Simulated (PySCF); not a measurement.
## Electronic structure of C3H5BrO3Si in real space

```xyz
13

C     2.8648    0.2723   -0.9729
C     1.8964   -0.0626   -0.1384
Br    2.3259   -0.8902    1.5343
O     0.6089    0.1272   -0.3577
Si   -0.6641   -0.2377    0.5878
O    -1.8117    0.3389   -0.4542
C    -3.0741    0.2654   -0.1221
O    -3.4893   -0.1969    0.8963
H     3.8959    0.0915   -0.7383
H     2.6277    0.7369   -1.9134
H    -0.8083   -1.6755    0.7557
H    -0.6582    0.5421    1.8159
H    -3.7181    0.6889   -0.9107
```

Geometry: GFN2-xTB.

All numbers below come from PySCF 2.14.0, CAM-B3LYP/def2-SVPD, SCF density, gas phase.

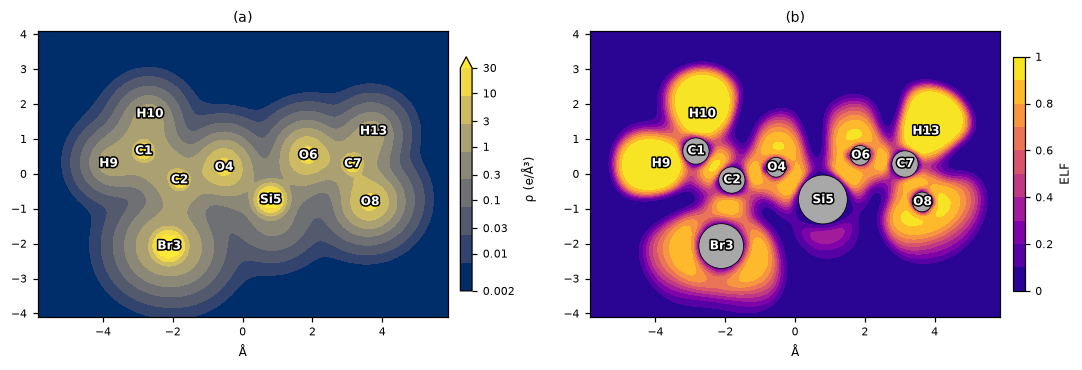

Figure 1. (a) total electron density; (b) electron localisation function on the plane of atoms Br3, C2 and O4. Grey discs cover the atomic cores in the ELF map.

> What does the map show?

- The section cuts through C, Br, O, Si and H sites.
- C–O (1.19 Å): ρ at the midpoint is about 3.5 e/Å³; the ELF peaks at about 0.90 between the atoms; a short, multiple covalent bond.
- C–C (1.32 Å): ρ is about 2.4 e/Å³ halfway; the ELF peaks at about 0.90 between the atoms (a multiple bond).
- Si–O (1.63 Å): the density is about 1.1 e/Å³ at the midpoint; the ELF peaks at about 0.90 between the atoms (a polar covalent bond).
- C–Br (1.91 Å): ρ at the midpoint is about 1.1 e/Å³; the ELF peaks at about 0.90 between the atoms: localised, covalent bonding.
- C–H (1.07 Å): ρ at the midpoint is about 2 e/Å³; the ELF climbs to about 1 towards the hydrogen, as it does in any bond to H; an ordinary covalent bond to hydrogen.
- The ELF also peaks beside Br3, O8, O4 and O6, away from the bonds: lone-pair regions.

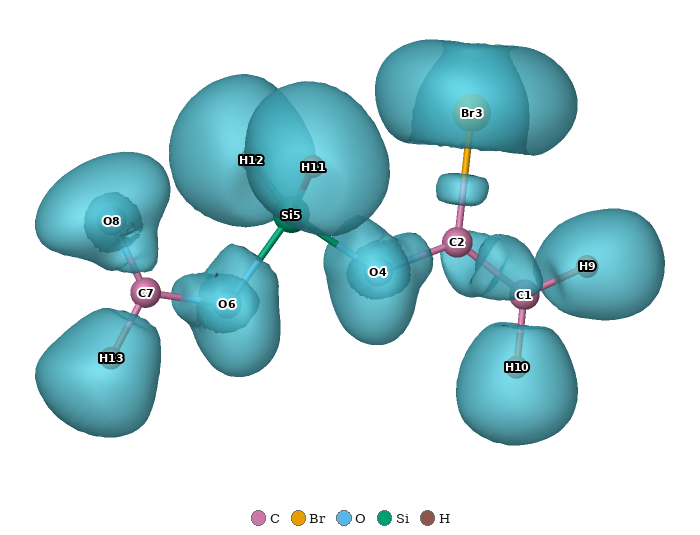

Figure 2. Isosurface of the electron localisation function at 0.75 (cyan), seen at a tilt. Core shells and regions of very low density are left out.

> Where are the electrons localised?

The ELF exceeds this value in one region between bonded Br–C atoms (shared pairs), one region between bonded C–C atoms (shared pairs), five regions around hydrogen nuclei, three regions on O in which the atom's valence shell and bonds are merged and one ring or bowl of non-bonding electrons around Br.

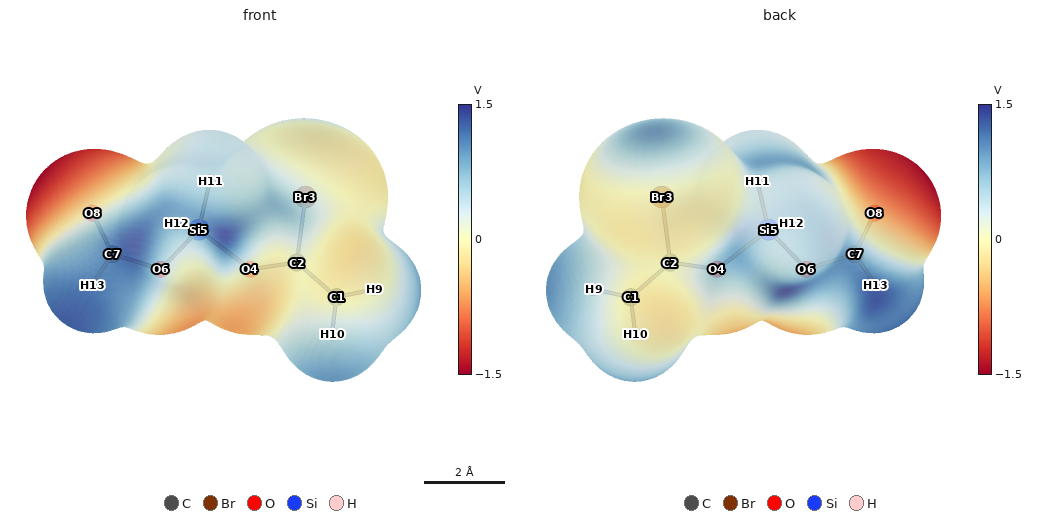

Figure 3. The molecular electrostatic potential painted on the density surface at 0.002 e/bohr³, seen from the front and from behind; the colour scale runs from red (negative) to blue (positive).

> Where is the surface potential most negative and most positive?

The most negative region (about −1.4 V) lies over O8, the most positive (about +1.4 V) over Si5, C7 and H13. Br3 shows a σ-hole: about +1.1 V at the tip opposite its bond, against about 0.0 V on its flanks. O8 is a likely acceptor of a hydrogen bond.

The TDDFT CAM-B3LYP/def2-SVPD run behind this (13 atoms in its input) took 2.3 min of wall time on one thread of Arm Neoverse N1, with a peak memory of 1.1 GiB. The host was shared with other jobs.
